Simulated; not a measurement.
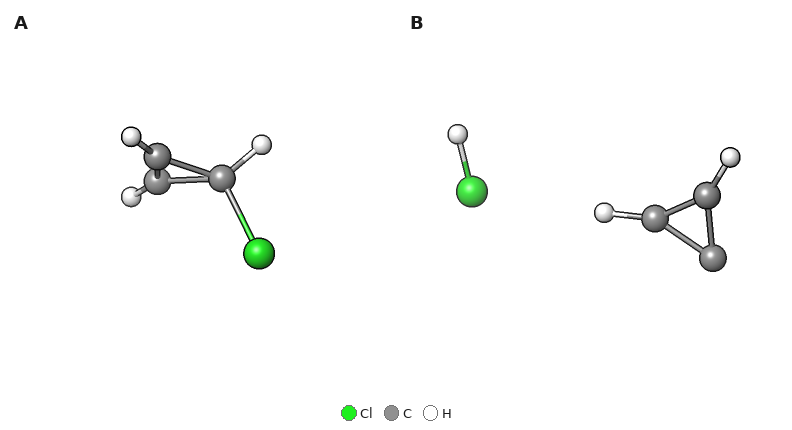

2 stationary structures of one formula. Geometries: PBE0-D4/def2-TZVP. Electronic energies: r2SCAN-D4/def2-TZVPP, without zero-point energy. No frequency run is at hand to confirm each as a minimum. Each is one conformer, not always the lowest.

**Which is lowest in energy, and by how much?**

A is lowest (Cs); B lies 46.1 kcal/mol above it.

Give E(B) − E(A) in kcal/mol at these levels too: B3LYP-D4/def2-TZVPP; RHF-CCSD(T) (frozen core)/def2-TZVPP; PBE0-D4/def2-TZVPP; r2SCAN-D4/def2-TZVPP; ωB97M-V/def2-TZVPP; PBE0-D4/def2-TZVP; PBE-D4/def2-TZVPP.

```json
{"level": "B3LYP-D4/def2-TZVPP", "E(B) − E(A) (kcal/mol)": "+42.2"}
{"level": "RHF-CCSD(T) (frozen core)/def2-TZVPP", "E(B) − E(A) (kcal/mol)": "+40.6"}
{"level": "PBE0-D4/def2-TZVPP", "E(B) − E(A) (kcal/mol)": "+46.9"}
{"level": "r2SCAN-D4/def2-TZVPP", "E(B) − E(A) (kcal/mol)": "+46.1"}
{"level": "ωB97M-V/def2-TZVPP", "E(B) − E(A) (kcal/mol)": "+40.6"}
{"level": "PBE0-D4/def2-TZVP", "E(B) − E(A) (kcal/mol)": "+47.3"}
{"level": "PBE-D4/def2-TZVPP", "E(B) − E(A) (kcal/mol)": "+48.5"}
```

Run times: 14 timed runs behind this (inputs of 7 atoms) took 1.4 to 38 s of wall time each (median 3.2 s), on 2 threads of Arm Neoverse V1. Of these: PBE-D4/def2-TZVPP (2 runs), 1.4 to 1.6 s each; CCSD(T)/def2-TZVPP (2 runs), 37 to 38 s each. This isn't a like-for-like benchmark. The hosts were shared, so the times are rough. The program was a development build.
